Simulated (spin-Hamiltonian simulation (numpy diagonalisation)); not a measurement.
# Zeeman diagram of an arsenic-centred radical

Levels of a spin Hamiltonian for an arsenic-centred radical with the field along z. Spin S = 1/2; g = 1.9908, 1.9867 and 1.9889 along x, y and z; A⊥(⁷⁵As) = 815 MHz and A∥(⁷⁵As) = 1353 MHz.

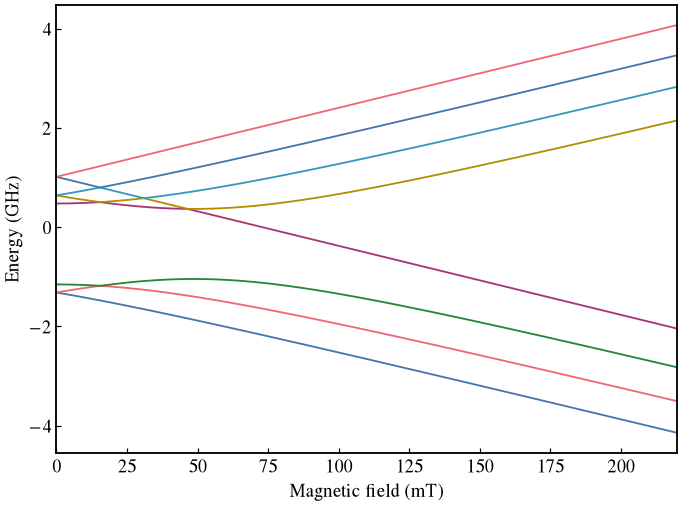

The diagram has 8 levels: 2S + 1 = 2 for the electron spin times 2I + 1 = 4 for the ⁷⁵As nucleus. At zero field they fall into five groups between 0 and 2330 MHz above the lowest. The splitting comes from the hyperfine coupling alone. Towards strong fields the slopes approach ±g μ_B/2h = ±13.9 GHz/T. Within each bundle neighbouring levels end up about |A|/2 = 676 MHz apart, with A the hyperfine coupling along z.

Values given without a source come from calculations.
